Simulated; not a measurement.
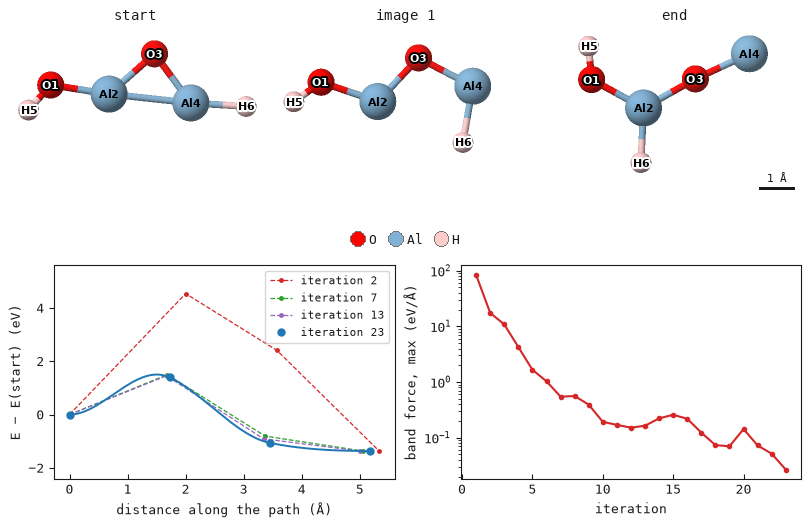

A search for the minimum-energy path of Al$_{2}$H$_{2}$O$_{2}$ by the nudged elastic band. Images are numbered from 0 (start) to 3 (end). The plot follows the band through its iterations. Style: ball-and-stick. Shown face on.

Theory: RKS PBE-D4/def2-SVP.

Input
```yaml
crystal:
  periodic: [false, false, false]
  atoms:
    - { symbol: O, position_ang: [0.169403, -1.026539, -2.071915] }
    - { symbol: Al, position_ang: [-0.043666, -0.220565, -0.576338] }
    - { symbol: O, position_ang: [0.931393, -0.289939, 0.888117] }
    - { symbol: Al, position_ang: [-0.248442, 0.849421, 1.543648] }
    - { symbol: H, position_ang: [-0.437944, -0.912915, -2.820702] }
    - { symbol: H, position_ang: [-0.328544, 1.536538, 2.99099] }
basis:
  gaussian: { orbitals: def2-SVP }
hamiltonian:
  xc: pbe
  dispersion: d4
neb:
  order_check: false
  images: 2
  f_tol: 0.05
  max_iterations: 60
  climbing: false
  final_atoms:
    - { symbol: O, position_ang: [-0.66238113, -0.22594213, -1.61652931] }
    - { symbol: Al, position_ang: [-0.49535913, 0.35241741, -0.01137158] }
    - { symbol: O, position_ang: [0.80208121, -0.14335501, 1.00886818] }
    - { symbol: Al, position_ang: [2.0506804, -0.56353494, 2.12790463] }
    - { symbol: H, position_ang: [-0.04792197, -0.85153953, -2.03057465] }
    - { symbol: H, position_ang: [-1.60489938, 1.36795519, 0.47550274] }
  initial_path:
    images:
      - { positions_ang: [[0.169403, -1.026539, -2.071915], [-0.043666, -0.220565, -0.576338], [0.931393, -0.289939, 0.888117], [-0.248442, 0.849421, 1.543648], [-0.437944, -0.912915, -2.820702], [-0.328544, 1.536538, 2.99099]] }
      - { positions_ang: [[-0.32763728, -0.95642123, -1.75552816], [0.08384496, -0.47013183, -0.17448472], [1.29986882, -0.21799035, 1.08353283], [0.1731571, 1.0004374, 1.70844733], [-0.40460621, -0.35511271, -2.37603994], [-0.78242739, 0.93521973, 1.46787266]] }
      - { positions_ang: [[-0.60489865, -0.68955561, -1.60373293], [-0.06671942, -0.27913769, 0.01383741], [1.25676489, -0.16912902, 1.12378322], [0.93953123, 0.52945209, 1.90319955], [-0.27459887, -0.33465422, -2.11266416], [-1.20787918, 0.87902546, 0.62937691]] }
      - { positions_ang: [[-0.66238113, -0.22594213, -1.61652931], [-0.49535913, 0.35241741, -0.01137158], [0.80208121, -0.14335501, 1.00886818], [2.0506804, -0.56353494, 2.12790463], [-0.04792197, -0.85153953, -2.03057465], [-1.60489938, 1.36795519, 0.47550274]] }
```

Launched with:
```bash
dft run input.yaml --threads 1 --pin off --max-ram 2048MiB --backend cpu --events-out ev --progress --plain --runs-dir out
```

Q: How did the profile develop, and is the result final?

A: The run is converged, with reservations. The band converged in 23 iterations. The largest component of the band force went from 84 to 0.027 eV/Å. No image climbed, so unless symmetry puts the highest image on the saddle point, the true maximum along this path can be higher. So few images resolve the path coarsely. The first iteration put the highest image at 22.95 eV. Forward barrier 1.39 eV, backward barrier 2.76 eV, with image 1 at the top; the reaction energy is −1.37 eV.

Cost: 3.4 min on 1 thread of Intel(R) Xeon(R) Processor @ 2.50GHz (Skylake/Cascade Lake), with other jobs on the host, peak memory 0.14 GiB.
